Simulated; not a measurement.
MoS2/WS2 (heterobilayer), computed twice by G0W0.

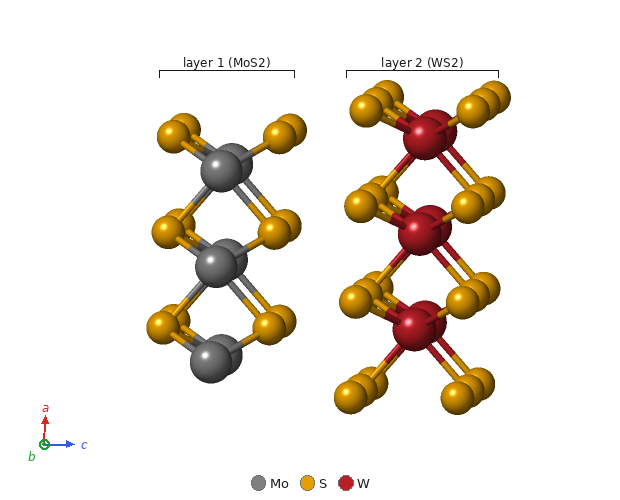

The structure (molybdenum grey, sulfur orange, tungsten red). Bonds to atoms that aren't drawn are left out. 3×2×1 cells are drawn. Some periodic images of atoms are drawn too.

The cell holds 6 atoms: 1 Mo, 4 S and 1 W. Cell: a = 3.119 Å, b = 3.119 Å, c = 41.100 Å, α = 90.0°, β = 90.0°, γ = 120.0°. Regions: layer 1 (MoS2), 3 atoms (1 Mo and 2 S); layer 2 (WS2), 3 atoms (1 W and 2 S). Vacuum lies along c.

```xyz
6
Lattice="3.1191 0.0000 0.0000 -1.5596 2.7012 0.0000 0.0000 0.0000 41.1000" Properties=species:S:1:pos:R:3
Mo    0.0000    1.8008   17.6288
S     1.5596    0.9004   19.1871
S     1.5596    0.9004   16.0655
W     1.5596    0.9004   23.4614
S     0.0000    0.0000   25.0345
S     0.0000    0.0000   21.8896
```

The structure was relaxed with PBEsol-D3(BJ). The runs that relaxed it are not among those shown. Spin-orbit coupling is left out unless a run names it. PAW set soft_1, made with PBE.

The first (start PBEsol, 9×9×1 mesh, 671 empty bands, screening to 90 eV; 1 × NVIDIA H100 80GB HBM3 (shared by 6 runs) with 3 threads of AMD EPYC 7R13 (Zen 3), shared host) gave, on its mesh: starting gap 1.18 eV, G0W0 gap 1.81 eV, mean of 1 + 4πα/V (set by the cell height) 3.74, 2.4 min.

Question: The second changes empty bands from 671 to 278 and screening cutoff (eV) from 90.0 to 50. What does it give?

It gave: starting gap 1.18 eV, G0W0 gap 1.74 eV, mean of 1 + 4πα/V (set by the cell height) 3.79, 62 s. The G0W0 gap moves by −0.06 eV, +0.0001 eV from the start and −0.06 eV from the correction. Σc changes by +0.33 eV at the valence top and +0.27 eV at the conduction bottom, and Σx − Vxc between them by +0.00 eV.

Limits: not at the basis limit; coarse mesh for a sheet; no spin-orbit coupling.

[Paths, hosts, dates, memory and timing lines, banners, echoed tables and standing remarks are left out of the program output.]

[Logs are printed without paths, hosts, clocks, repeated set-up lines and the standing remarks that a program may print on its own settings, such as how far it seeks lower states.]

[Runs of the session that timed out or met a known fault of the program may be left out.]

[Cells called generated may have been cut or substituted from an entry of the Crystallography Open Database or the Materials Project.]

[Hosts, paths, dates, database ids (printed as entryN), source tags and the programs' standing remarks are cut or masked in the printed files.]
